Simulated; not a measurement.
## Run report: BCl$_{2}$, geometry relaxation

The run: geometry relaxation of BCl$_{2}$, multiplicity 2. Method and program: B3LYP/def2-SVP, UKS.

Figures and captions count atoms from 1; the log counts them from 0 in places.

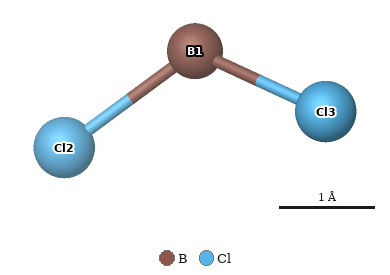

**Figure 1.** The structure as given in the input (ball-and-stick view, seen at a tilt; atoms are numbered from 1 in the order of the input). Bond lengths as drawn: B–Cl 1.74 Å.

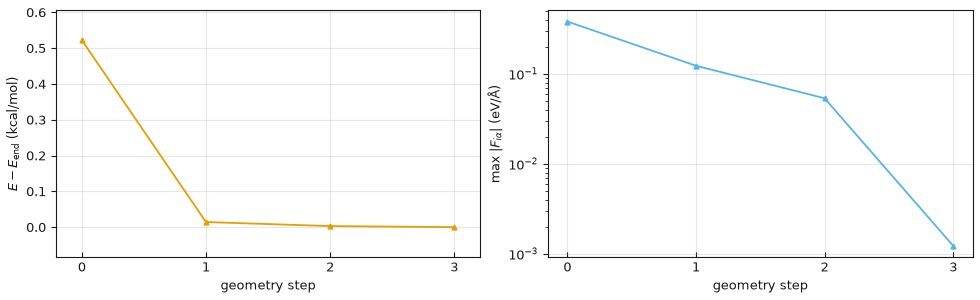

**Figure 2.** Progress of the relaxation, step by step (the first geometry is step 0 here and step 1 in the log).

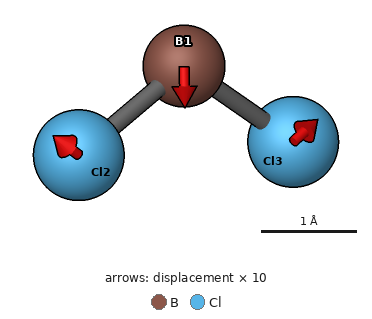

**Figure 3.** The starting structure with the displacements as red arrows, magnified 10 times (ball-and-stick view, seen at a tilt). The two geometries are laid on each other by the best rigid fit. Over 3 geometry steps the energy falls by 0.52 kcal/mol. Largest force component: 0.38 eV/Å at the start, 0.0012 eV/Å at the end. B1 moves most after the best rigid fit: 0.046 Å. Largest moves by element: B 0.046 Å, Cl 0.043 Å. Among the angles that change: Cl2–B1–Cl3 120.0° → 125.1°. (Atoms are counted from 1 in the order of the input.)

These pictures come from the run below.

### Input
```yaml
crystal:
  periodic: [false, false, false]
  atoms:
    - symbol: B
      position_ang: [-0.000000, 0.000000, -0.000010]
    - symbol: Cl
      position_ang: [0.942010, -1.423060, -0.324000]
    - symbol: Cl
      position_ang: [-0.684100, 0.906610, -1.314320]
basis:
  gaussian:
    orbitals: def2-SVP
relax: {}
magnetization:
  spin_polarized: true
  initial_magnetization: 1
hamiltonian:
  xc: {name: B3LYP}
```

Command:
```bash
dft run run.yaml --threads 1 --pin off --max-ram 3480MiB --events-out events.jsonl --progress --plain --runs-dir runs
```

### Log
```
The last accepted step is kept in runs//last_step.txt (removed where the run ends without a failure and the disk answers)
Functional definition: B3LYP
  name "B3LYP"
  parameter a0 = 0.2
  parameter ax = 0.72
  parameter ac = 0.81
  exchange = (1 - a0 - ax)*slater_x + ax*b88_x + a0*exact_x
  correlation = (1 - ac)*vwn_rpa_c + ac*lyp_c
505 factors; integrals over basis functions are off by at most 3.4e-4 eV
mean field evaluation 1: about -25713.6761 eV, gradient 6.1e0 eV
mean field evaluation 2: about -25713.8481 eV, gradient 4.7e0 eV
mean field evaluation 4: about -25713.9763 eV, gradient 5.8e-1 eV
mean field evaluation 8: about -25714.0103 eV, gradient 1.4e-2 eV
mean field evaluation 16: about -25714.0103 eV, gradient 1.1e-5 eV
mean field -25714.01034118 eV, -944.9724504561 hartree, gradient 1.1e-5 eV, S^2 0.752240; 0 other end points of the search recorded, 0 dependent functions left out
the calculation of the forces begins
reference -25714.01052328 eV, -944.9724571482 hartree; 20, 19 occupied and 30, 31 virtual orbitals, 505 factors
relax step   1: F+E_penalty+E_count = -25714.01034118 eV  Δ(F+E_penalty+E_count) = +0.000e0 eV  max|allowed force component| = 3.824e-1 eV/Å  Δτ_max = 0.0000 Å  (30 SCF iters, accepted)
these checks for a lower state are left out or cut short: starts, cluster_reference, orbital_swaps, neighbouring_geometries, increment
505 factors; integrals over basis functions are off by at most 3.5e-4 eV
mean field -25714.03236684 eV, -944.9732598843 hartree, gradient 2.0e-5 eV, S^2 0.752224; 0 other end points of the search recorded, 0 dependent functions left out
the calculation of the forces begins
reference -25714.03254885 eV, -944.9732665731 hartree; 20, 19 occupied and 30, 31 virtual orbitals, 505 factors
relax step   2: F+E_penalty+E_count = -25714.03236684 eV  Δ(F+E_penalty+E_count) = -2.203e-2 eV  max|allowed force component| = 1.232e-1 eV/Å  Δτ_max = 0.0402 Å  (31 SCF iters, accepted)
these checks for a lower state are left out or cut short: starts, cluster_reference, orbital_swaps, neighbouring_geometries, increment
505 factors; integrals over basis functions are off by at most 3.6e-4 eV
mean field evaluation 32: about -25714.0329 eV, gradient 1.6e-5 eV
mean field -25714.03285677 eV, -944.9732778890 hartree, gradient 1.6e-5 eV, S^2 0.752216; 0 other end points of the search recorded, 0 dependent functions left out
the calculation of the forces begins
reference -25714.03303863 eV, -944.9732845722 hartree; 20, 19 occupied and 30, 31 virtual orbitals, 505 factors
relax step   3: F+E_penalty+E_count = -25714.03285677 eV  Δ(F+E_penalty+E_count) = -4.899e-4 eV  max|allowed force component| = 5.361e-2 eV/Å  Δτ_max = 0.0053 Å  (25 SCF iters, accepted)
these checks for a lower state are left out or cut short: starts, cluster_reference, orbital_swaps, neighbouring_geometries, increment
505 factors; integrals over basis functions are off by at most 3.6e-4 eV
mean field -25714.03298900 eV, -944.9732827483 hartree, gradient 8.9e-6 eV, S^2 0.752208; 0 other end points of the search recorded, 0 dependent functions left out
the calculation of the forces begins
reference -25714.03317080 eV, -944.9732894291 hartree; 20, 19 occupied and 30, 31 virtual orbitals, 505 factors
relax step   4: F+E_penalty+E_count = -25714.03298900 eV  Δ(F+E_penalty+E_count) = -1.322e-4 eV  max|allowed force component| = 1.226e-3 eV/Å  Δτ_max = 0.0018 Å  (27 SCF iters, accepted)
505 factors; integrals over basis functions are off by at most 3.6e-4 eV
mean field -25714.03298900 eV, -944.9732827483 hartree, gradient 8.9e-6 eV, S^2 0.752208; 1 other end points of the search recorded, 0 dependent functions left out
the calculation of the forces begins
reference -25714.03317080 eV, -944.9732894291 hartree; 20, 19 occupied and 30, 31 virtual orbitals, 505 factors
Total energy: -25714.03317080 eV, -944.9732894291 hartree
Atom 0 at     0.006777    -0.013568    -0.043023 Å, force    -0.000106     0.000213     0.000679 eV/Å
Atom 1 at     0.958328    -1.444509    -0.290489 Å, force     0.000835    -0.001226     0.000137 eV/Å
Atom 2 at    -0.707196     0.941627    -1.304818 Å, force    -0.000729     0.001014    -0.000816 eV/Å
Dipole moment:     0.014569    -0.029175    -0.092555 e Å
```

### Trajectory as extended XYZ (Å, eV, eV/Å), 4 frames, from step=1 to step=4
```
3
Properties=species:S:1:pos:R:3:forces:R:3 step=1 energy=-25714.01034
B     0.0000    0.0000    0.0000    0.0605  -0.1210  -0.3824
Cl    0.9420   -1.4231   -0.3240    0.1048  -0.1330   0.2736
Cl   -0.6841    0.9066   -1.3143   -0.1653   0.2540   0.1088
3
Properties=species:S:1:pos:R:3:forces:R:3 step=2 energy=-25714.03237
B     0.0057   -0.0115   -0.0364    0.0196  -0.0391  -0.1232
Cl    0.9582   -1.4447   -0.2942   -0.0415   0.0650   0.0424
Cl   -0.7060    0.9397   -1.3078    0.0219  -0.0259   0.0808
3
Properties=species:S:1:pos:R:3:forces:R:3 step=3 energy=-25714.03286
B     0.0065   -0.0130   -0.0414    0.0086  -0.0171  -0.0536
Cl    0.9591   -1.4457   -0.2909   -0.0300   0.0454   0.0112
Cl   -0.7077    0.9423   -1.3061    0.0214  -0.0283   0.0424
3
Properties=species:S:1:pos:R:3:forces:R:3 step=4 energy=-25714.03299
B     0.0068   -0.0136   -0.0430   -0.0001   0.0002   0.0007
Cl    0.9583   -1.4445   -0.2905    0.0008  -0.0012   0.0001
Cl   -0.7072    0.9416   -1.3048   -0.0007   0.0010  -0.0008
```

### Key numbers

| quantity | value |
| --- | --- |
| outcome | converged |
| total energy | −944.973289 hartree |
| basis functions | 50 |
| largest force | 0.001 eV/Å |
| ⟨S²⟩ | 0.752 |
| SCF solution under orbital rotations | stable |
| dipole moment | 0.47 D |
| hardware | 1 thread of Intel Xeon @ 2.50GHz (Skylake/Cascade Lake), 12 GiB of memory available, shared host |
| wall time | 11 s |
| peak memory | 0.14 GiB |
